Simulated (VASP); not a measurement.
## Geometry relaxation of NiMoIrPdW (part 1 of 2)

NiMoIrPdW (I4mm, 5 atoms in the cell), computed with Kohn-Sham DFT of a periodic cell, RPBE, VASP PAW PBE potentials, recommended (VASP 6.6.1).

The structure was built on a prototype by a generator; it need not be a known phase. The run did not end well. It belongs to a series of runs on one base structure; here: xc = RPBE.

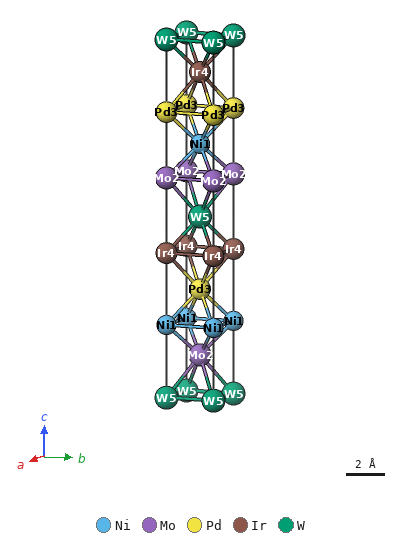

**Figure 1.** The input geometry (ball-and-stick view of the cell 2 times as large as that of the calculation, set on its symmetry axes, seen slightly off an axis; atoms are numbered from 1 in the order of the input).

What the run reported

| quantity | value |
| --- | --- |
| outcome | stopped at the time limit |
| space group (tolerance 0.01 Å) | I4mm (107) |
| hardware | 4 threads of Intel Xeon (Sapphire Rapids), 128 GiB of memory available, shared host |

What went wrong

The run was cut off by its time limit, so the output is incomplete.

INCAR
```
SYSTEM = NiMoIrPdW
ALGO = Normal ; EDIFF = 1E-7
EDIFFG = -0.01 ; ENCUT = 600
GGA = RP ; IBRION = 2
ISIF = 3 ; ISMEAR = -1
ISPIN = 2 ; KPAR = 4
LASPH = .TRUE. ; LCHARG = .FALSE.
LMAXMIX = 4 ; LORBIT = 11
LREAL = .FALSE. ; LWAVE = .FALSE.
MAGMOM = 1 1 0 0.6 0 ; NELM = 120
NSW = 60 ; PREC = Accurate
SIGMA = 0.05
```

KPOINTS
```
k-points
0
G
  13 13 13
  0 0 0
```

POSCAR
```
NiMoIrPdW
1.0
   -1.3700400000      1.3700400000      9.7164700000
    1.3700400000     -1.3700400000      9.7164700000
    1.3700400000      1.3700400000     -9.7164700000
Ni Mo Pd Ir W
1 1 1 1 1
Direct
    0.1986200000      0.1986200000      0.0000000000
    0.6092200000      0.6092200000      0.0000000000
    0.7931000000      0.7931000000      0.0000000000
    0.3994400000      0.3994400000      0.0000000000
    0.9956500000      0.9956500000      0.0000000000
```

Launch command:
```bash
cat potpaw_PBE.64/Ni/POTCAR potpaw_PBE.64/Mo_sv/POTCAR potpaw_PBE.64/Pd/POTCAR potpaw_PBE.64/Ir/POTCAR potpaw_PBE.64/W_sv/POTCAR > POTCAR
mpirun -np 4 vasp_std > vasp.out
```

OSZICAR
```
N       E                     dE             d eps       ncg     rms          rms(c)
DAV:   1     0.692737617793E+03    0.69274E+03   -0.31126E+04 27488   0.205E+03
DAV:   2     0.870476050361E+01   -0.68403E+03   -0.66782E+03 27797   0.571E+02
DAV:   3    -0.410726928673E+02   -0.49777E+02   -0.46418E+02 31511   0.154E+02
DAV:   4    -0.439628559636E+02   -0.28902E+01   -0.27874E+01 36416   0.324E+01
DAV:   5    -0.440368402983E+02   -0.73984E-01   -0.73758E-01 34850   0.543E+00    0.327E+01
DAV:   6    -0.563612746442E+02   -0.12324E+02   -0.16968E+02 34420   0.164E+02    0.391E+01
DAV:   7    -0.417289891327E+02    0.14632E+02   -0.41406E+01 35926   0.579E+01    0.138E+01
DAV:   8    -0.503243729789E+02   -0.85954E+01   -0.38813E+01 39955   0.110E+02    0.445E+01
DAV:   9    -0.408918963274E+02    0.94325E+01   -0.59233E+01 41456   0.425E+01    0.623E+00
DAV:  10    -0.406515587481E+02    0.24034E+00   -0.18399E+00 36256   0.108E+01    0.382E+00
DAV:  11    -0.406888007662E+02   -0.37242E-01   -0.28827E-01 38886   0.399E+00    0.294E+00
DAV:  12    -0.407293077751E+02   -0.40507E-01   -0.28744E-01 40363   0.458E+00    0.342E+00
DAV:  13    -0.406435348796E+02    0.85773E-01   -0.18527E-01 40468   0.594E+00    0.138E+00
DAV:  14    -0.406355392531E+02    0.79956E-02   -0.33028E-02 41573   0.166E+00    0.887E-01
DAV:  15    -0.406365704856E+02   -0.10312E-02   -0.56192E-03 37456   0.700E-01    0.893E-01
DAV:  16    -0.406329318650E+02    0.36386E-02   -0.47755E-03 38319   0.964E-01    0.519E-01
DAV:  17    -0.406316129285E+02    0.13189E-02   -0.16790E-03 39553   0.473E-01    0.302E-01
DAV:  18    -0.406310337657E+02    0.57916E-03   -0.98058E-04 39109   0.351E-01    0.135E-01
DAV:  19    -0.406309004721E+02    0.13329E-03   -0.63175E-04 39020   0.285E-01    0.179E-02
DAV:  20    -0.406309062070E+02   -0.57348E-05   -0.47823E-05 30383   0.457E-02    0.162E-02
DAV:  21    -0.406309061352E+02    0.71745E-07   -0.11722E-06 34266   0.903E-03    0.133E-02
DAV:  22    -0.406309064344E+02   -0.29920E-06   -0.27523E-07 20107   0.488E-03    0.125E-02
DAV:  23    -0.406309057219E+02    0.71255E-06   -0.40087E-06 36151   0.244E-02    0.121E-03
DAV:  24    -0.406309057813E+02   -0.59448E-07   -0.18960E-07 17419   0.367E-03
   1 F= -.40630906E+02 E0= -.40613975E+02  d E =-.406309E+02  mag=     0.0000
       N       E                     dE             d eps       ncg     rms          rms(c)
DAV:   1    -0.429986873410E+02   -0.23678E+01   -0.54148E+01 27880   0.725E+01    0.145E+01
DAV:   2    -0.542823699998E+02   -0.11284E+02   -0.55888E+01 40840   0.102E+02    0.543E+01
DAV:   3    -0.411137091457E+02    0.13169E+02   -0.11035E+02 41048   0.464E+01    0.851E+00
DAV:   4    -0.410196307918E+02    0.94078E-01   -0.82861E+00 42004   0.310E+01    0.480E+00
DAV:   5    -0.407229908891E+02    0.29664E+00   -0.17626E+00 40466   0.152E+01    0.429E+00
DAV:   6    -0.406665838165E+02    0.56407E-01   -0.25084E-01 36705   0.347E+00    0.367E+00
DAV:   7    -0.406165974820E+02    0.49986E-01   -0.10596E-01 42161   0.287E+00    0.274E+00
DAV:   8    -0.405687721853E+02    0.47825E-01   -0.13635E-01 41680   0.420E+00    0.140E+00
DAV:   9    -0.405568749242E+02    0.11897E-01   -0.52677E-02 41279   0.230E+00    0.584E-01
DAV:  10    -0.405590153247E+02   -0.21404E-02   -0.19984E-02 37707   0.148E+00    0.558E-01
DAV:  11    -0.405564254566E+02    0.25899E-02   -0.77030E-03 39158   0.984E-01    0.200E-01
DAV:  12    -0.405560681764E+02    0.35728E-03   -0.13598E-03 39655   0.334E-01    0.584E-02
DAV:  13    -0.405560609792E+02    0.71972E-05   -0.12230E-04 38487   0.750E-02    0.249E-02
DAV:  14    -0.405560588689E+02    0.21103E-05   -0.10726E-05 41017   0.316E-02    0.111E-02
DAV:  15    -0.405560597130E+02   -0.84414E-06   -0.31648E-06 36385   0.159E-02    0.585E-03
DAV:  16    -0.405560593323E+02    0.38073E-06   -0.10063E-06 28456   0.120E-02    0.167E-03
```

Parts of OUTCAR
```
SYSTEM = NiMoIrPdW
   EDIFF = 1E-7
   EDIFFG = -0.01
   ENCUT = 600
   GGA = RP
   IBRION = 2
   ISIF = 3
   ISMEAR = -1
   ISPIN = 2
   LASPH = .TRUE.
   LORBIT = 11
   LREAL = .FALSE.
   NELM = 120
   NSW = 60
   PREC = Accurate

 ion  position               nearest neighbor table
   1  0.199  0.199  0.000-   2 2.60   2 2.60   2 2.60   2 2.60   3 2.67   3 2.67   3 2.67   3 2.67

   2  0.609  0.609  0.000-   1 2.60   1 2.60   1 2.60   1 2.60   5 2.94   5 2.94   5 2.94   5 2.94

   3  0.793  0.793  0.000-   1 2.67   1 2.67   1 2.67   1 2.67   4 2.83   4 2.83   4 2.83   4 2.83

   4  0.399  0.399  0.000-   5 2.69   5 2.69   5 2.69   5 2.69   3 2.83   3 2.83   3 2.83   3 2.83

   5  0.996  0.996  0.000-   4 2.69   4 2.69   4 2.69   4 2.69   2 2.94   2 2.94   2 2.94   2 2.94

  LATTYP: Found a body centered tetragonal cell.
 ALAT       =     2.7400800000
 C/A-ratio  =     7.0921067998

  Lattice vectors:

 A1 = (  -1.3700400000,   1.3700400000,   9.7164700000)
 A2 = (   1.3700400000,  -1.3700400000,   9.7164700000)
 A3 = (   1.3700400000,   1.3700400000,  -9.7164700000)

Analysis of symmetry for initial positions (statically):
=====================================================================
 Subroutine PRICEL returns:
 Original cell was already a primitive cell.

 Routine SETGRP: Setting up the symmetry group for a
 body centered tetragonal supercell.

 Subroutine GETGRP returns: Found  8 space group operations
 (whereof  8 operations were pure point group operations)
 out of a pool of 16 trial point group operations.

The static configuration has the point symmetry C_4v.

Analysis of symmetry for dynamics (positions and initial velocities):
=====================================================================
 Subroutine PRICEL returns:
 Original cell was already a primitive cell.

 Routine SETGRP: Setting up the symmetry group for a
 body centered tetragonal supercell.

 Subroutine GETGRP returns: Found  8 space group operations
 (whereof  8 operations were pure point group operations)
 out of a pool of 16 trial point group operations.

The dynamic configuration has the point symmetry C_4v.

Analysis of structural, dynamic, and magnetic symmetry:
=====================================================================
 Subroutine PRICEL returns:
 Original cell was already a primitive cell.

 Routine SETGRP: Setting up the symmetry group for a
 body centered tetragonal supercell.

 Subroutine GETGRP returns: Found  8 space group operations
 (whereof  8 operations were pure point group operations)
 out of a pool of 16 trial point group operations.

The overall configuration has the point symmetry C_4v.

 Subroutine INISYM returns: Found  8 space group operations
 (whereof  8 operations are pure point group operations),
 and found     1 'primitive' translations

----------------------------------------------------------------------------------------

                                     Primitive cell

  volume of cell :      72.9516

  direct lattice vectors                    reciprocal lattice vectors
    -1.370040000  1.370040000  9.716470000     0.000000000  0.364952848  0.051459018
     1.370040000 -1.370040000  9.716470000     0.364952848  0.000000000  0.051459018
     1.370040000  1.370040000 -9.716470000     0.364952848  0.364952848  0.000000000

  length of vectors
     9.907765059  9.907765059  9.907765059     0.368562901  0.368562901  0.516121267

  position of ions in fractional coordinates (direct lattice)
     0.198620000  0.198620000  0.000000000
     0.609220000  0.609220000  0.000000000
     0.793100000  0.793100000  0.000000000
     0.399440000  0.399440000  0.000000000
     0.995650000  0.995650000  0.000000000

  ion indices of the primitive-cell ions
   primitive index   ion index
                 1           1
                 2           2
                 3           3
                 4           4
                 5           5

----------------------------------------------------------------------------------------

 KPOINTS: k-points

Automatic generation of k-mesh.
 Grid dimensions read from file:
 generate k-points for:   13   13   13

 Generating k-lattice:

  Cartesian coordinates                     Fractional coordinates (reciprocal lattice)
     0.000000000  0.028073296  0.003958386     0.076923077  0.000000000  0.000000000
     0.028073296  0.000000000  0.003958386     0.000000000  0.076923077  0.000000000
     0.028073296  0.028073296  0.000000000     0.000000000  0.000000000  0.076923077

  Length of vectors
     0.028350992  0.028350992  0.039701636

  Shift w.r.t. Gamma in fractional coordinates (k-lattice)
     0.000000000  0.000000000  0.000000000

 Subroutine IBZKPT returns following result:
 ===========================================

 Found    196 irreducible k-points:

 Following reciprocal coordinates:
            Coordinates               Weight
  0.000000  0.000000  0.000000      1.000000
  0.076923  0.000000  0.000000      8.000000
  0.153846  0.000000  0.000000      8.000000
  0.230769  0.000000 -0.000000      8.000000
  0.307692  0.000000  0.000000      8.000000
  0.384615 -0.000000  0.000000      8.000000
  0.461538 -0.000000  0.000000      8.000000
  0.076923  0.076923  0.000000      8.000000
  0.153846  0.076923  0.000000     16.000000
  0.230769  0.076923 -0.000000     16.000000
  0.307692  0.076923  0.000000     16.000000
  0.384615  0.076923 -0.000000     16.000000
  0.461538  0.076923  0.000000     16.000000
 -0.461538  0.076923 -0.000000     16.000000
 -0.384615  0.076923  0.000000     16.000000
 -0.307692  0.076923  0.000000     16.000000
 -0.230769  0.076923  0.000000     16.000000
 -0.153846  0.076923  0.000000     16.000000
 -0.076923  0.076923  0.000000      4.000000
  0.153846  0.153846  0.000000      8.000000
  0.230769  0.153846  0.000000     16.000000
  0.307692  0.153846  0.000000     16.000000
  0.384615  0.153846  0.000000     16.000000
  0.461538  0.153846  0.000000     16.000000
 [... further k-points ...]
   k-points           NKPTS =    196   k-points in BZ     NKDIM =    196   number of bands    NBANDS=     35
   number of dos      NEDOS =    301   number of ions     NIONS =      5
   total plane-waves  NPLWV = 512000
   dimension x,y,z NGX =    80 NGY =   80 NGZ =   80
   dimension x,y,z NGXF=   160 NGYF=  160 NGZF=  160
   ions per type =               1   1   1   1   1
   NGX,Y,Z   is equivalent  to a cutoff of  13.42, 13.42, 13.42 a.u.
   NGXF,Y,Z  is equivalent  to a cutoff of  26.85, 26.85, 26.85 a.u.
 SYSTEM =  NiMoIrPdW
   PREC   = accura    normal or accurate (medium, high low for compatibility)
   ISTART =      0    job   : 0-new  1-cont  2-samecut
   ICHARG =      2    charge: 1-file 2-atom 10-const
   ISPIN  =      2    spin polarized calculation?
   LNONCOLLINEAR =      F non collinear calculations
   LSORBIT =      F    spin-orbit coupling
   LASPH  =      T    aspherical Exc in radial PAW
   ENCUT  =  600.0 eV  44.10 Ry    6.64 a.u.  19.79 19.79 19.79*2*pi/ulx,y,z
   NELM   =    120;   NELMIN=  2; NELMDL= -5     # of ELM steps
   EDIFF  = 0.1E-06   stopping-criterion for ELM
   LREAL  =      F    real-space projection
   EDIFFG = -.1E-01   stopping-criterion for IOM
   NSW    =     60    number of steps for IOM
   IBRION =      2    ionic relax: 0-MD 1-quasi-New 2-CG
   NFREE  =      1    steps in history (QN), initial steepest desc. (CG)
   ISIF   =      3    stress and relaxation
   ISYM   =      2    0-nonsym 1-usesym 2-fastsym
   POTIM  = 0.5000    time-step for ionic-motion
   TEBEG  =    0.0;   TEEND  =   0.0 temperature during run
   PSTRESS=    0.0 pullay stress
   NELECT =      57.0000    total number of electrons
   NUPDOWN=      -1.0000    fix difference up-down
   EMIN   =  10.00;   EMAX   =-10.00  energy-range for DOS
   EFERMI =   0.00;   METHOD = LEGACY
   ISMEAR =    -1;   SIGMA  =   0.05  broadening in eV -4-tet -1-fermi 0-gaus
   EFERMI_NEDOS =   21; number of points for ismear=-14 and -15
   IALGO  =     38    algorithm
   IMIX   =      4    mixing-type and parameters
     AMIX     =   0.40;   BMIX     =  1.00
     AMIX_MAG =   1.60;   BMIX_MAG =  1.00
  volume/ion in A,a.u.               =      14.59        98.46
  Fermi-wavevector in a.u.,A,eV,Ry     =   1.507838  2.849401 30.933886  2.273576
  Thomas-Fermi vector in A             =   2.618372
   LORBIT       =     11    0 simple, 1 ext, 2 COOP (PROOUT), +10 PAW based schemes
   GGA     = RP    functional components
   LHFCALC =     F    Hartree Fock is set to
   AEXX    =    0.0000 exact exchange contribution
   IVDW    =     0    specifies the selected vdW correction
   LEPSILON=     F    determine dielectric tensor
   LRPA    =     F    only Hartree local field effects (RPA)
 conjugate gradient relaxation of ions
 spin polarized calculation
  energy-cutoff  :      600.00
  volume of cell :       72.95
 maximum number of plane-waves:      2483
   NGX = 39   NGY = 39   NGZ = 39

--------------------------------------- Ionic step        1  -------------------------------------------

 number of electron      56.9999997 magnetization      -0.0000261

 number of electron      56.9999997 magnetization       0.0000608

 Free energy of the ion-electron system (eV)
  ---------------------------------------------------
  ext. energy  EPLUGINS =         0.00000000
  ---------------------------------------------------
  free energy    TOTEN  =       -40.63090578 eV

  energy without entropy =      -40.59704392  energy(sigma->0) =      -40.61397485

 E-fermi :  10.3991     XC(G=0): -13.2733     alpha+bet :-17.1182

 val. band max:       10.3985231188   @ k =  -0.4615  -0.4615   0.0769
 cond. band min:      10.4019262043   @ k =  -0.3846   0.0769   0.0000
 fundamental gap:      0.0034030856
 Fermi energy:        10.3990549585

 spin component 1

 k-point     1 :       0.0000    0.0000    0.0000
  band No.  band energies     occupation
      1     -63.5855      1.00000
      2     -50.5374      1.00000
      3     -27.8791      1.00000
      4     -27.3536      1.00000
      5     -27.3536      1.00000
      6     -24.6222      1.00000
      7     -24.1188      1.00000
      8     -24.1188      1.00000
      9       1.4061      1.00000
     10       3.6729      1.00000
     11       3.8678      1.00000
     12       4.6520      1.00000
     13       4.7567      1.00000
     14       5.7634      1.00000
     15       5.9552      1.00000
     16       6.7443      1.00000
     17       7.6222      1.00000
     18       7.8929      1.00000
     19       7.8929      1.00000
     20       8.3247      1.00000
     21       8.7595      1.00000
     22       8.8992      1.00000
     23       8.8992      1.00000
     24       9.2724      1.00000
     25       9.3833      1.00000
     26       9.5079      1.00000
     27       9.5079      1.00000
     28       9.7516      1.00000
     29      10.5504      0.04623
     30      10.6373      0.00845
     31      11.5601      0.00000
     32      11.6724      0.00000
     33      11.6724      0.00000
     34      12.4529      0.00000
     35      13.5046      0.00000
```
